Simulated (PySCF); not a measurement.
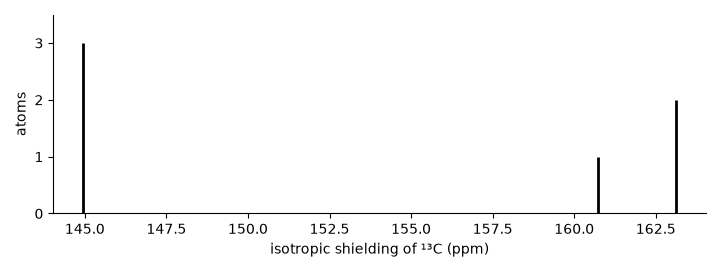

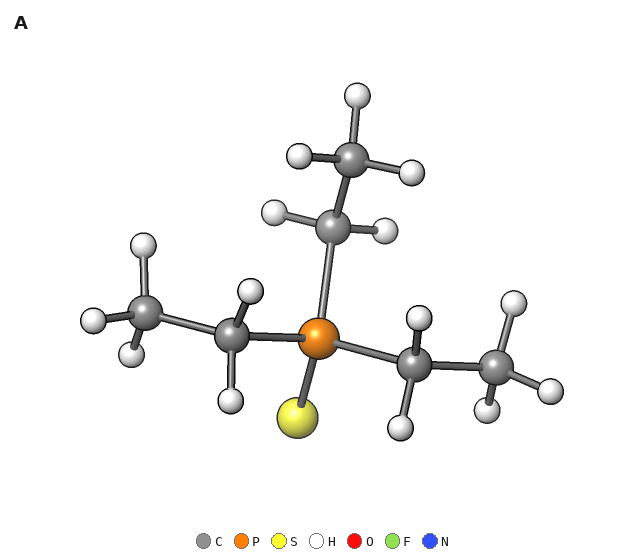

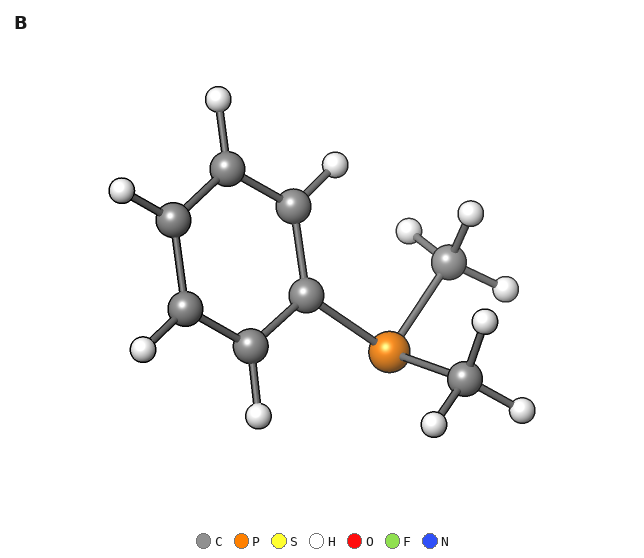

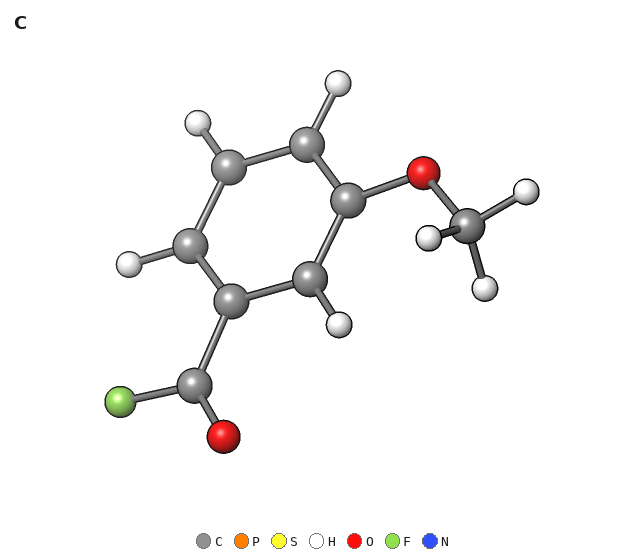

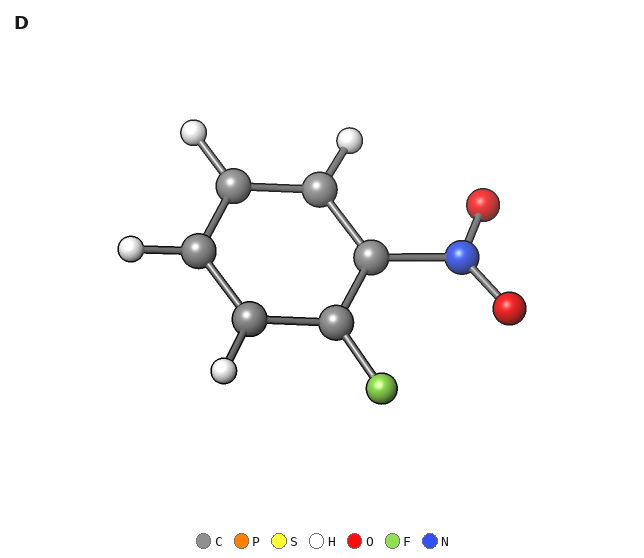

The sticks are computed shieldings of one of the molecules, for one fixed geometry (PBE0-D3(BJ)/def2-SVP) without averaging over rotations. Low shielding means a high chemical shift. Method: GIAO WP04/pcSseg-1 NMR shielding, non-relativistic, IEF-PCM chloroform (PySCF 2.14.0).

Match the spectrum to a structure.

A, `CCP(=S)(CC)CC`. Its 6 C atoms give lines at 144.9 (3 atoms), 160.7, 163.1 (2 atoms) ppm.

Time and hardware: 4 timed runs behind this (WP04/pcSseg-1 NMR shielding; inputs of 14 to 23 atoms) took 23 to 47 s of wall time each, on one thread of Arm Neoverse V1 or Arm Neoverse V2. The hosts were shared, so the times are rough.
